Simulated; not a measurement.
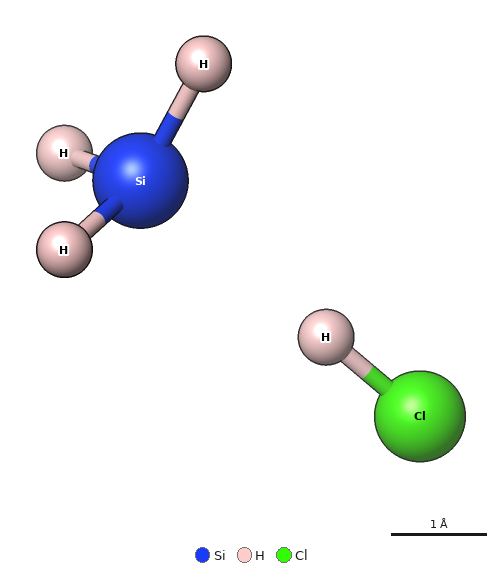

Starting structure of SiH₄Cl (multiplicity 2). The picture is a ball-and-stick view, seen from a free direction.

The run prepares an end point of a later path (reaction) calculation, from a guessed geometry.

The calculation used UKS revPBE/def2-SVP.

The input:
```yaml
crystal:
  periodic: [false, false, false]
  atoms:
    - { symbol: Si, position_ang: [0.000346, 0.0, -0.292859] }
    - { symbol: H, position_ang: [-0.000119, 0.0, 2.366927] }
    - { symbol: H, position_ang: [1.439739, 0.0, -0.71792] }
    - { symbol: H, position_ang: [-0.719289, 1.246516, -0.718104] }
    - { symbol: H, position_ang: [-0.719289, -1.246516, -0.718104] }
    - { symbol: Cl, position_ang: [1.2e-05, 0.0, 3.711461] }
magnetization:
  spin_polarized: true
  initial_magnetization: 1
basis:
  gaussian: { orbitals: def2-SVP }
hamiltonian:
  xc: revpbe
relax:
  f_tol: 0.03
  max_steps: 50
```

Launched with:
```bash
dft run input.yaml --threads 1 --pin off --max-ram 2048MiB --backend cpu --events-out ev --progress --plain --runs-dir out
```

Q: Predict the outcome.

A: The energy falls by 0.30 kcal/mol in 4 geometry steps. The largest force component goes from 0.77 to 0.022 eV/Å. The atom that moves furthest after the best rigid fit is Cl6 (0.045 Å). Largest moves by element: Cl 0.045 Å, H 0.018 Å, Si 0.009 Å. Near-neighbour distances that change, for instance: H2–Cl6 1.345 → 1.315 Å. The run took 4.8 s on 1 thread of Intel(R) Xeon(R) 6975P-C (Granite Rapids) (shared host), peak memory 0.12 GiB.

Step by step:

```csv
step,"E − E(0), kcal/mol","largest force component, eV/Å"
0,0.00,0.7749
1,-0.24,0.0648
2,-0.27,0.1333
3,-0.29,0.0931
4,-0.30,0.0216
```

The structure at the end:

```xyz
6

Si    0.0004    0.0000   -0.2839
H     0.0008    0.0000    2.3520
H     1.4440    0.0000   -0.7014
H    -0.7215    1.2503   -0.7010
H    -0.7215   -1.2503   -0.7010
Cl   -0.0008    0.0000    3.6666
```

Limits of the set-up: the start holds two separate molecules, 2.7 Å apart at their closest, whose relative position is a soft coordinate and is computed without a dispersion correction.
